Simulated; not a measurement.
# MgO(001) slab, 2 layers: from the cell to its phonons, part 2 of 2

Wanted: vibrations and spectra of MgO(001) slab, 2 layers; the cell is already relaxed. After the zone centre comes a 4×4×1 q mesh on a 8×8×1 k mesh.

DFT PBEsol, scalar-relativistic, plane waves, PAW.

So far. Step 2 (Linear response at the zone centre): Before it was imposed, the acoustic sum rule was missed by 3.1e-4 eV/Å² and the charge sum rule by 0.0037 e. Small misses are needed for a sound result but don't prove that mesh and cutoff are converged. The lowest optical mode is real, 215 cm⁻¹.

### 3. The dispersion

Stability and thermal properties need the whole zone. Linear response on a 4×4×1 q mesh gives force constants as far as a supercell of that size would, and the tensors from the zone-centre run are typed in so that the long-range dipole term is interpolated apart.

File input.yaml:

```yaml
crystal:
  lattice:
    - [2.0341826175, 2.0341826175, 0.0]
    - [-2.0341826175, 2.0341826175, 0.0]
    - [0.0, 0.0, 28.01000518]
  atoms:
    - { symbol: Mg, position: [0.0, 0.0, 0.232073051] }
    - { symbol: Mg, position: [0.5, 0.5, 0.307198538] }
    - { symbol: O, position: [0.5, 0.5, 0.2302256323] }
    - { symbol: O, position: [0.0, 0.0, 0.3090459566] }
  periodic: [true, true, false]
kpoints:
  mp_grid: { grid: [8, 8, 1] }
hamiltonian:
  xc: pbesol
scf:
  occupations: { method: fixed }
output:
  eigenvalues: true
phonons:
  method: dfpt
  qmesh: [4, 4, 1]
  temperatures: { t_max: 1000, t_step: 50 }
  qpath:
    path: [[0.0, 0.0, 0.0], [0.0, 0.5, 0.0], [0.5, 0.5, 0.0], [0.0, 0.0, 0.0]]
    npoints: 10
  isolated: true
  non_analytic_term:
    high_frequency_dielectric_tensor: [[1.4121, 0.0, 0.0], [0.0, 1.4121, 0.0], [0.0, 0.0, 1.1406]]
    born_effective_charges:
      - { species: Mg, tensor: [[1.9952, 0.0, 0.0], [0.0, 1.9952, 0.0], [0.0, 0.0, 0.5113]] }
      - { species: Mg, tensor: [[1.9952, 0.0, 0.0], [0.0, 1.9952, 0.0], [0.0, 0.0, 0.5113]] }
      - { species: O, tensor: [[-1.9952, 0.0, 0.0], [0.0, -1.9952, 0.0], [0.0, 0.0, -0.5113]] }
      - { species: O, tensor: [[-1.9952, 0.0, 0.0], [0.0, -1.9952, 0.0], [0.0, 0.0, -0.5113]] }
    source: "zone-centre run at this cell"
```

Launch:

```
dft run input.yaml --threads 8 --pin off --max-ram 14336MiB --backend cpu --events-out ev --progress --plain --runs-dir out
```

Numbers of over 12 decimals in the logs are rounded to 6 here.

The log of the run:

```text
Warning: phonons: the dynamical matrix that this run interpolates holds no multipole term above the dipole-dipole one, and a site of this crystal is no centre of inversion, so its interpolated transverse optical and acoustic branches and sound speeds can stay off near Gamma, and the density of states and the thermodynamics with them. What a run solves at a wave vector of phonons.qpoints, Gamma apart, where the deck admits one, is free of this, and under fd what a larger phonons.supercell samples
[...]
Crystal: 4 atoms, lattice volume = 231.805 Å³
Basis set: ecut = 420 eV, 4521 PW (Γ), exchange–correlation on 40×40×384 points (8 copies of the dense FFT grid, shifted against one another)
Bands: 20, of which v1, the nominal top of the filled ones, is band 16 counted from 1 (15 counted from 0)
Symmetry: 16 space group operations
k-points: 15 of 64 (irreducible under 8 space group operations)
[...]
SCF iter   1: F=—  HF=-4950.771014 eV  |F-HF|=—  |Δ(HF+E_count)|=         —  Δρ=5.85e-3  dr2=6.35e-2  ethr=1.77e-3  ⟨swp⟩=6.9  Hψ=1463  notcnv=0  defer=30
[...]
SCF iter   9: F=-4950.755549 eV  HF=-4950.755549 eV  |F-HF|=2.09e-11  |Δ(HF+E_count)|=  5.82e-11  Δρ=3.65e-8  dr2=1.80e-12  ethr=1.00e-12  ⟨swp⟩=21.8  Hψ=2818  notcnv=0
SCF 1 converged in 9 iterations: F = -4950.755549 eV  dr2 = 1.80e-12
[...]
NSCF: frozen V_eff on 15 k-points
[...]
DFPT response loops at q = (0, 0, 0) (fractional): preconditioner auto → none (the input reference at scf.mixing.eps_inf says where Resta's filter doesn't serve); β = 0.50; Broyden in place of MSR1
[...]
SCF converged after 9 iterations
Free energy (F): -4950.755549 eV
[...]
Internal energy: -4950.755549 eV  (E = F + TS)
E sigma→0 (E₀):  -4950.755549 eV
Fermi energy:    -5.275048 eV
[...]
--- Band table (eV; the first three rows and the last of 15) ---
  k-point 0: bands = [... 12 lower, -5.8559, -5.8559, -5.2750, -5.2750, -1.6669 (-1.6669°), -0.7956 (-0.7962°), 0.2382, 0.4428]
  k-point 1: bands = [... 12 lower, -5.9036, -5.8299, -5.8181, -5.2919, -1.2181 (-1.2181°), -0.5898 (-0.5902°), 0.5516, 0.7096]
  k-point 2: bands = [... 12 lower, -6.8468, -5.7573, -5.7421, -5.3427, -0.2281 (-0.2282°), -0.0092 (-0.0093°), 1.4414, 1.5036]
  k-point 14: bands = [... 12 lower, -7.3496, -7.3496, -5.8672, -5.8672, 4.0659, 4.0659, 4.7451, 4.7451]
  ° read free of the cell's end (the report's vacuum.weakly_bound_levels)
--- Phonons (Γ-DFPT): 8 representative perturbations + reference (Σ response iterations 29) ---
  ASR residual: 4.504e-4 → 0.000e0 eV/Å²; symmetrization residual: 5.971e-6 eV/Å²
[...]
ASR residual per site (eV/Å²): 2.48e-4 4.50e-4 1.29e-4 4.81e-5
[...]
--- Phonons (arbitrary-q DFPT): 6 irreducible q on the 4×4×1 mesh ---
  q = [0.0000, 0.0000, 0.0000] (star 1, of the zone-centre solve; hermiticity 1.10e-6, symmetrization 1.84e-13, taken by the last average 3.54e-6): -0.00 -0.00 0.00 215.46 215.46 288.38 471.53 489.23 489.23 505.28 505.28 550.69
  q = [0.0000, 0.2500, 0.0000] (star 4, 8 solved perturbations in 416 linear systems a pass and spin channel, the states on 64 of 64 k-point pairs; hermiticity 6.50e-7, symmetrization 4.00e-11, taken by the last average 2.69e-6): 115.41 173.79 254.11 259.18 328.81 338.13 411.66 412.41 456.81 465.22 596.34 678.02
[...]
q = [0.2500, 0.2500, 0.0000] (star 4, 12 solved perturbations on 36 of 64 k-point pairs; hermiticity 8.70e-7, symmetrization 8.51e-11, taken by the last average 2.23e-6): 150.39 258.34 261.12 295.62 349.21 368.48 387.80 412.21 524.73 538.44 547.72 611.93
[...]
sum rule: each row above includes the acoustic sum rule's correction from the zone centre's row sums; it moved no ω² by more than (2.24 cm⁻¹)²
  mesh force constants: q→R imaginary residual 1.75e-18; ASR residual 4.504e-4 → 0.000e0 eV/Å²; symmetrization residual 1.243e-14 eV/Å²
  interpolated dispersion: 31 rows × 12 modes
  density of states and harmonic sums: on the 24×24×1 q-mesh, interpolated from the force constants of a 4×4×1 supercell (with the dipole–dipole term of supplied tensors)
  largest difference from the sums on the solved wave vectors: F 4.12e-2 eV, S 5.70e-5 and C_V 1.56e-5 eV/K
  zero-point energy: 0.288246 eV/cell   skipped modes (ω ≤ 0): 3   left out of the sums: 4.34e-4 of the cell's modes: C_V's classical limit lies that fraction below 3 k_B per atom; for a crystal, a wire or a layer, F and S can be off by more, and a phonons.interpolated_qmesh denser along its periods is the remedy for the sampling
```

It took 85 s on 8 threads of Arm Neoverse V2, shared host; peak memory 1.2 GiB; 11 min of CPU time.

Numbers from this step:

- sum-rule residual before enforcement: 4.50e-4 eV/Å²
- lowest frequency on the path: 0 cm⁻¹
- highest frequency on the path or at a solved wavevector: 681.3 cm⁻¹
- mean frequency: 387 cm⁻¹
- lowest mode on the q mesh (acoustic modes at Γ apart): 115.4 cm⁻¹
- zero-point energy per atom: 72.06 meV
- heat capacity at 300 K: 18.59 J/(mol atoms K)
- vibrational entropy at 300 K: 15.26 J/(mol atoms K)

Frequencies (cm⁻¹) solved at each irreducible wavevector; negative means imaginary. Frequencies by wavevector, by row:

```
q in reciprocal lattice units  star  mode 1  mode 2  mode 3  mode 4  mode 10  mode 11  mode 12
                        0 0 0     1       0       0       0   215.5    505.3    505.3    550.7
                     0 0.25 0     4   115.4   173.8   254.1   259.2    465.2    596.3      678
                     0 -0.5 0     2   254.2   254.2   298.8   298.8      514    599.6    599.6
                  0.25 0.25 0     4   150.4   258.3   261.1   295.6    538.4    547.7    611.9
                  0.25 -0.5 0     4   238.7   238.7   277.5   277.5    506.8    580.9    580.9
                  -0.5 -0.5 0     1     228     228   271.8   271.8    558.6    586.6    586.6
```

Interpolated from a 4×4×1 q mesh, with the LO-TO term (at Γ the limit along the path; where Γ stands inside the path, tables give the limit on arrival). Phonon branches along the path, in cm⁻¹:

```csv
point,branch 1,branch 2,branch 3,branch 4,branch 9,branch 10,branch 11,branch 12
Γ,0,0,0,216,489,505,505,551
X,254,254,299,299,514,514,600,600
M,228,228,272,272,559,559,587,587
Γ,0,0,0,216,489,505,505,551
```

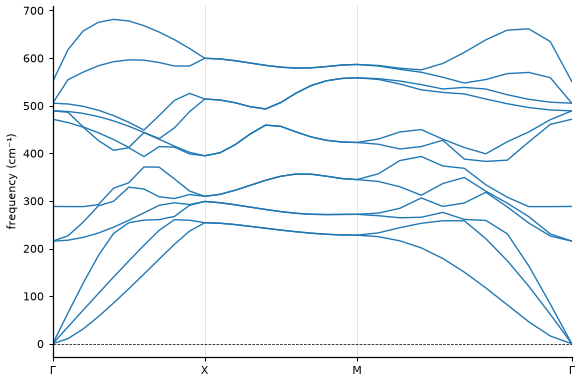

Phonon branches along the path.

The phonon density of states has structure finer than the step of the table below, so its rows give means over 50 cm⁻¹, whole bins alone (the curve runs from 5 to 685 cm⁻¹). Peaks (cm⁻¹: height): 255.0: 0.0523, 295.0: 0.0469, 325.0: 0.0355, 455.0: 0.0333, 495.0: 0.0308, 575.0: 0.0474.

Tetrahedra on a 24×24×1 mesh, mean over bins of 10 cm-1. Interpolated from a 4×4×1 q mesh. Phonon density of states against wavenumber; means over each step:

```csv
wavenumber (cm⁻¹),phonon density of states (1/cm⁻¹/cell)
50,0.00248
100,0.00421
150,0.00635
200,0.0118
250,0.0352
300,0.0347
350,0.0224
400,0.0201
450,0.0289
500,0.0249
550,0.0171
600,0.0220
650,0.00838
```

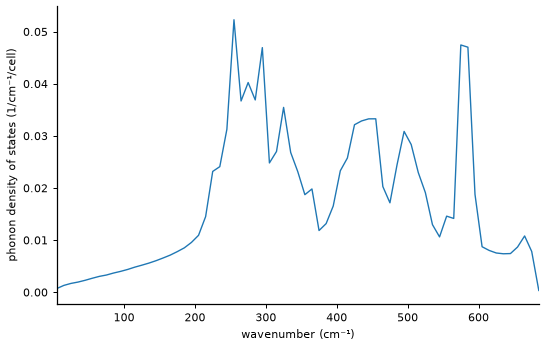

Phonon density of states, plotted against wavenumber.

The partial phonon density of states has structure finer than the step of the table below, so its rows give means over 50 cm⁻¹, whole bins alone (the curve runs from -10 to 725 cm⁻¹). Peaks (cm⁻¹: height): Mg 253.6: 0.0329, 433.9: 0.0206, 498.6: 0.0136; O 272.0: 0.0303, 443.1: 0.0155, 512.5: 0.0174, 577.2: 0.0430.

Phonopy on the run's constants, 19x19x1 mesh, Gaussian sigma 5.3 cm-1. Interpolated from a 4×4×1 q mesh. Partial phonon density of states against wavenumber; means over each step; values in 1/cm⁻¹/cell:

```csv
wavenumber (cm⁻¹),Mg,O
50,0.00154,0.00102
100,0.00229,0.00152
150,0.00387,0.00245
200,0.00851,0.00348
250,0.0251,0.0104
300,0.0181,0.0159
350,0.0137,0.00828
400,0.00970,0.0106
450,0.0164,0.0141
500,0.00993,0.0144
550,0.00396,0.0152
600,0.00375,0.0173
650,0.00190,0.00396
700,7.0e-4,0.00123
```

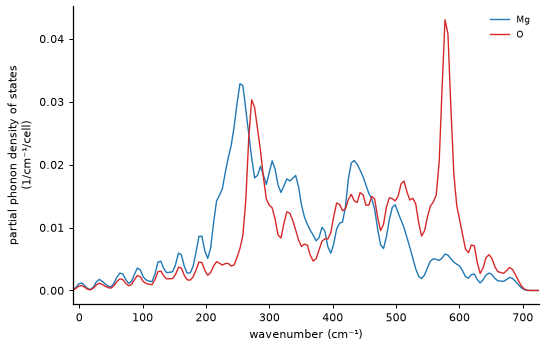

Partial phonon density of states against wavenumber.

Harmonic thermodynamic functions per atom, from the density of states. Interpolated from a 4×4×1 q mesh. Thermodynamic functions, by row:

```csv
T (K),F_vib (meV/atom),S (J/mol-atom/K),C_V (J/mol-atom/K)
0,72.06,0,0
100,71.33,2.261,5.021
200,65.83,8.643,13.81
300,53.38,15.26,18.59
400,34.52,20.97,20.98
500,10.22,25.8,22.27
600,-18.72,29.94,23.03
700,-51.65,33.52,23.51
800,-88.07,36.69,23.83
900,-127.6,39.51,24.05
1000,-169.9,42.05,24.22
```

Symmetry leaves 6 wavevectors to solve. The lowest mode among them, the acoustic zeros apart, lies at q = (0, 0.25, 0) and is real, 115 cm⁻¹.

### 4. Summary of results

* space group (within 0.01 Å): P4/nmm
* area per atom: 2.07 Å²
* gap on the k-mesh: 3.61 eV
* highest optical mode at the zone centre (no LO-TO term): 551 cm⁻¹
* lowest optical zone-centre mode: 215 cm⁻¹
* largest Born charge (third of the trace): 1.50 e
* lowest mode on the q mesh (acoustic modes at Γ apart): 115 cm⁻¹
* highest frequency on the path or at a solved wavevector: 681 cm⁻¹
* zero-point energy per atom: 72.1 meV
* heat capacity at 300 K: 18.6 J/(mol atoms K)
* vibrational entropy at 300 K: 15.3 J/(mol atoms K)
* imaginary modes on the 4×4×1 q mesh: none

**Reading.** The structure is a minimum as far as tested: no mode is imaginary at the 6 irreducible wavevectors of the 4×4×1 mesh, and the softest away from the acoustic zeros lies at 115 cm⁻¹. Without the field, the optical modes at Γ span 215 to 551 cm⁻¹. The strongest infrared line is at 489 cm⁻¹. In a sheet or slab the interpolated bending branch near Γ is rough, since the rotational sum rule isn't imposed. Dielectric tensors refer to the cell with its vacuum. The starting cell was built on a prototype and not taken from a measurement. These are harmonic frequencies at zero temperature: anharmonic shifts, linewidths and thermal expansion are left out.

[Logs are printed without paths, hosts, clocks, repeated set-up lines and the standing remarks that a program may print on its own settings, such as how far it seeks lower states.]

[Hosts, paths, dates, database ids (printed as entryN), source tags and the programs' standing remarks are cut or masked in the printed files.]
